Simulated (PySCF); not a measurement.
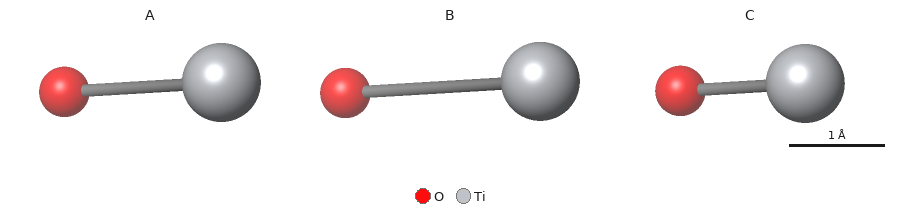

3 geometries from one relaxation of TiO (multiplicity 3), in shuffled order. The picture is a ball-and-stick view, seen at a tilt.

The start comes from GFN2-xTB. Its atoms were then displaced at random by about 0.03 Å.

Computed with PBE0-D3(BJ)/def2-SVP geometry optimisation, gas phase (PySCF). 

> Order the frames from highest to lowest energy.

B, A, C. They are steps 0, 2, 7, at +5.025 eV, +2.335 eV relative to the last. Over 7 geometry steps the energy falls by 5.025 eV. The largest moves after the best rigid fit, 0.45 Å, are those of O and Ti atoms. Largest moves by element: O 0.45 Å, Ti 0.45 Å. Near-neighbour distances that change, for instance: O–Ti 2.481 → 1.588 Å.

The PBE0-D3(BJ)/def2-SVP geometry optimisation behind this (2 atoms in its input) took 14 s on one thread of Intel Xeon 6975P-C, with a peak memory of 0.24 GiB. The host was shared, so the time is rough.
